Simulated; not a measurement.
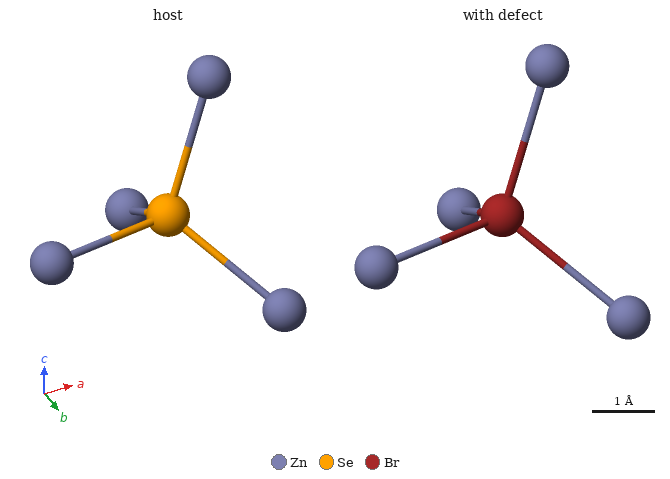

Left: perfect ZnSe. Right: the same region with one point defect, after relaxing the atoms in a supercell of 64 sites. Style: ball-and-stick. Shown: the atoms within 3.8 Å of one point, from a free direction.

Computed with DFT, PBEsol, PAW, plane waves. Set-up: plane-wave cutoff 420 eV; k-point mesh 1 × 1 × 1; mesh shifted by (0.25, 0.25, 0.25); no spin polarisation. Fermi-Dirac smearing of 0.01 eV. A uniform background neutralises the charged cell. The axes drawn are those of the host's conventional cell.

### What kind of defect was made?

A selenium atom is replaced by bromine.

The charge state of the cell is −1.

### What does the relaxation do around it?

In the host the Se atom has 4 Zn at 2.44 Å; the Br atom ends with 4 Zn at 2.64 Å. Of the host's atoms, a zinc atom moves furthest from its site, by 0.22 Å.

Limits of the set-up: the cell is charged, on a uniform background, and energies carry no finite-size correction.

The PBEsol relaxation behind this (64 atoms in its input) took 4.4 s of wall time on one NVIDIA GB200 GPU, with 8 threads of Arm Neoverse V2. The machine was shared with other jobs. The program was a development build.
